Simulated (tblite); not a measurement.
**Run report: BNH3, frequency calculation**

The run: frequency calculation of BNH3, multiplicity 2. Method and program: GFN2-xTB harmonic vibrations, gas phase (tblite 0.8.0).

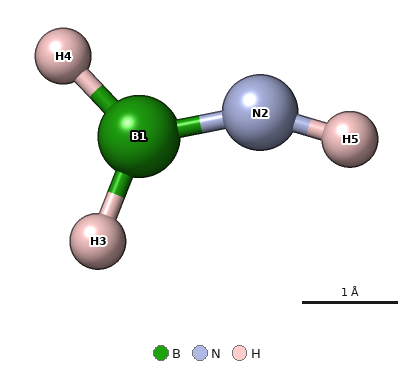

**Figure 1.** The structure (ball-and-stick view, seen on its broad side; atoms are numbered from 1 in the order of the input).

### Input
```
{"job": {"kind": "ir", "xc": "GFN2-xTB", "basis": "xTB"}, "charge": 0, "multiplicity": 2}
B     -0.681839    -0.002096    -0.026287
N      0.610971    -0.181120    -0.002378
H     -1.445320    -0.911651    -0.022623
H     -1.174143     1.068048    -0.052201
H      1.420003    -0.760269     0.014759
```

The first line tells a small driver script what to run in tblite; the rest is the geometry in Å.

Command:
```bash
OMP_NUM_THREADS=1 python <driver script> task.json out
```

### Output
```
mode    cm-1     km/mol
  1     406.9    116.07
  2     491.8    105.14
  3     703.5     17.52
  4     775.7     10.18
  5     999.7      6.02
  6    1621.5      2.28
  7    2363.0     16.25
  8    2493.0     30.94
  9    3621.7      1.33
ZPE 80.608  H(298)-E 92.546  G(298)-E 20.648 kJ/mol  S 241.15 J/(mol K)
```

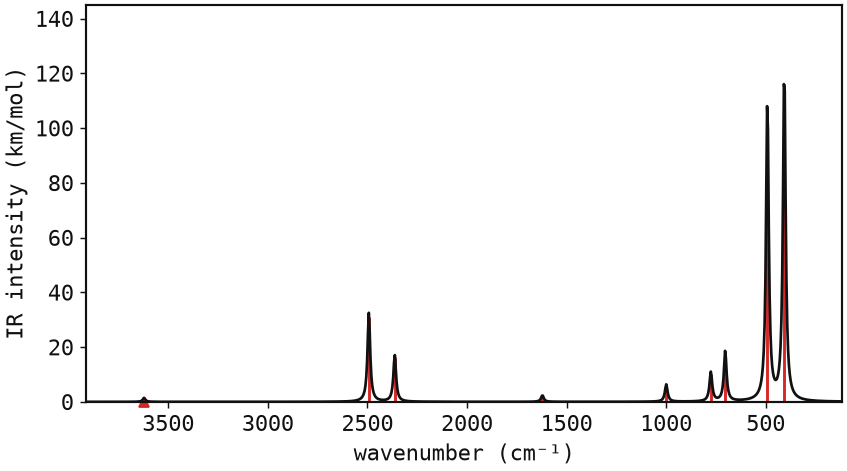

**Figure 2.** Harmonic infrared spectrum, unscaled: sticks (degenerate modes added up, dark ones marked on the axis) with a Lorentzian envelope of 16 cm⁻¹ full width, scaled to the tallest stick. 9 modes from 407 to 3622 cm⁻¹, none imaginary. The strongest line is at 407 cm⁻¹ (116 km/mol). All modes, in cm⁻¹ (km/mol): 407 (116), 492 (105), 704 (17.5), 776 (10.2), 1000 (6.0), 1622 (2.3), 2363 (16.2), 2493 (31), 3622 (1.3).

### Key numbers

| quantity | value |
| --- | --- |
| outcome | converged |
| total energy | −152.9272 eV |
| zero-point energy | 19.2660 kcal/mol |
| hardware | 1 CPU thread, shared host |
| peak memory | 0.42 GiB |

Run time: the GFN2-xTB harmonic vibrations run behind this (5 atoms in its input) took 0.06 s on one thread of Intel Xeon Platinum 8581C. The machine was shared, so the time is rough.
